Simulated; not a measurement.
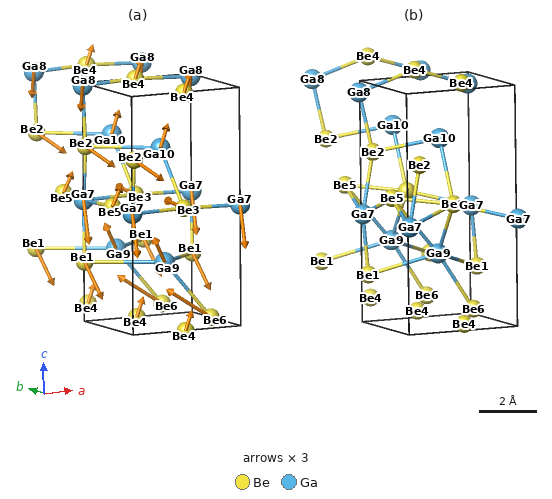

The structure of solid Be3Ga2 (a generated structure, set up in P1) (coarse preliminary run) before (left) and after (right) a relaxation, at one scale. The orange arrows give the displacements (the part carried along by the change of the cell is left out), 3 times their true length.

A ball-and-stick model of the cell of the calculation, repeated 1 × 2 × 1 with one cell outlined, seen slightly off an axis.

Method: DFT PBE, scalar-relativistic, plane waves, PAW.

Input
```yaml
crystal:
  lattice:
    - [0.0607808589, 4.1726731135, 0.0090242858]
    - [0.0352949812, 0.0090242858, 4.2917139902]
    - [8.4782645816, 0.1215617177, 0.0705899624]
  atoms:
    - { symbol: Be, position: [0.0012140802, -0.0135100487, 0.2492929477] }
    - { symbol: Be, position: [0.0180698858, -0.0072795559, 0.7338688303] }
    - { symbol: Be, position: [0.4949814434, 0.0373279566, 0.5107341776] }
    - { symbol: Be, position: [0.4831048232, -0.0090704083, 0.9997078063] }
    - { symbol: Be, position: [1.0170440652, 0.4454708306, 0.5121860295] }
    - { symbol: Be, position: [-0.0428255678, 0.5191519173, 1.0068256511] }
    - { symbol: Ga, position: [1.0072633171, 0.0132465672, 0.506950951] }
    - { symbol: Ga, position: [-0.0049185589, -0.0098240686, 0.9891910716] }
    - { symbol: Ga, position: [0.5467424474, 0.5506643695, 0.2526592409] }
    - { symbol: Ga, position: [0.4793240643, 0.4738224403, 0.738583294] }
basis:
  ecutwfc: 420
kpoints:
  mp_grid: { grid: [6, 6, 4] }
hamiltonian:
  xc: pbe
scf:
  occupations: { method: gaussian, width: 0.2 }
  lower_state_search: "off"
output:
  forces: true
  stress: true
  eigenvalues: true
relax:
  adjacent_minimum: "off"
  f_tol: 0.025
  max_steps: 60
  cell: { stress_tol: 0.25 }
```

Launched with:
```bash
dft run input.yaml --threads 1 --pin off --max-ram 2048MiB --backend cpu --events-out ev --progress --plain --runs-dir out
```

Question: Describe what moved and what it gained.

Answer: The run was cut off at its time limit before the relaxation converged, so the last structure is only a point on the way. Be6 moves most relative to the cell: 0.71 Å along [−3 0 1]. By element the largest moves are Be 0.71 Å, Ga 0.59 Å. The volume changes by −3.4 %, with a 4.173 → 4.191 Å (+0.4 %), b 4.292 → 4.079 Å (−4.9 %), c 8.479 → 8.580 Å (+1.2 %), β 88.3° → 88.9°, γ 89.7° → 90.2°. Near-neighbour distances that change, for instance: Be3–Ga9 3.083 → 2.367 Å, Be5–Ga7 1.857 → 2.313 Å, Be3–Be5 2.649 → 2.213 Å, Be6–Ga8 2.031 → 2.409 Å. New near contacts form: Be3–Ga9 (3.08 → 2.37 Å). Among the angles between lasting bonds that change: Ga7–Be3–Ga7 174.0° → 123.8°, Be3–Ga7–Be3 174.0° → 123.8°, Be6–Ga8–Be6 168.5° → 120.2°. The space group stays P1 (No. 1). The energy falls by 3.888 eV per cell of the calculation in 4 geometry steps. Largest force component: 5.1 eV/Å at the start, 1.3 eV/Å at the end. The pressure goes from 4.22 to −1.53 GPa. Cost: 5.4 min on 1 thread of Arm Neoverse V2, with other jobs on the host, peak memory 0.63 GiB.
